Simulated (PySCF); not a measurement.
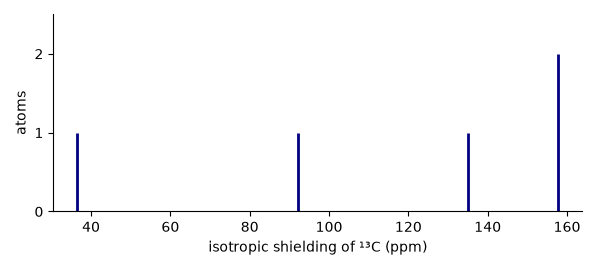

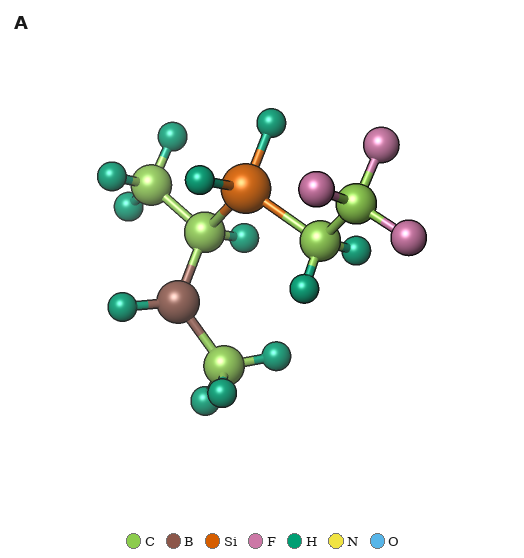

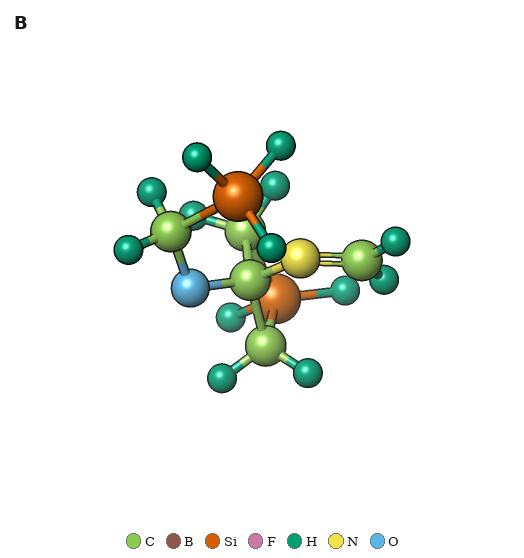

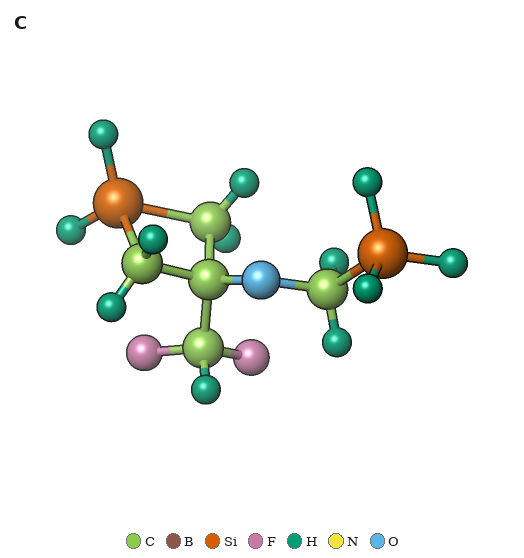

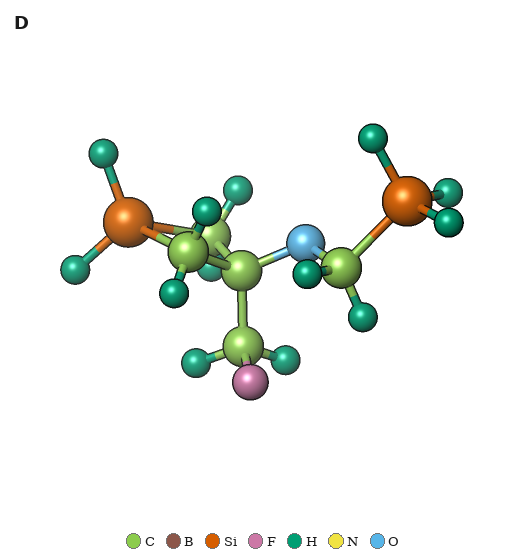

The sticks are computed shieldings of one of the molecules, for one fixed geometry (GFN2-xTB) with near-equal lines merged to their mean. Low shielding means a high chemical shift. Method: GIAO PBE0/pcSseg-1 NMR shielding, non-relativistic, gas phase (PySCF 2.14.0).

Match the spectrum to a structure.

B, `C=NC1(OC[SiH3])C[SiH2]C1`. Its 5 C atoms give lines at 36.5, 92.2, 135.0, 157.8 (2 atoms) ppm.

The geometry is semi-empirical. Around B, Si such bond lengths and angles can be off by a tenth of an ångström or more and by several degrees, and values that hang on the shape move with them.

Timing: 4 timed runs behind this (PBE0/pcSseg-1 NMR shielding; inputs of 22 atoms) took 99 s to 2.2 min of wall time each, on one thread of Arm Neoverse N1. The hosts were shared with other jobs, which can slow a run.
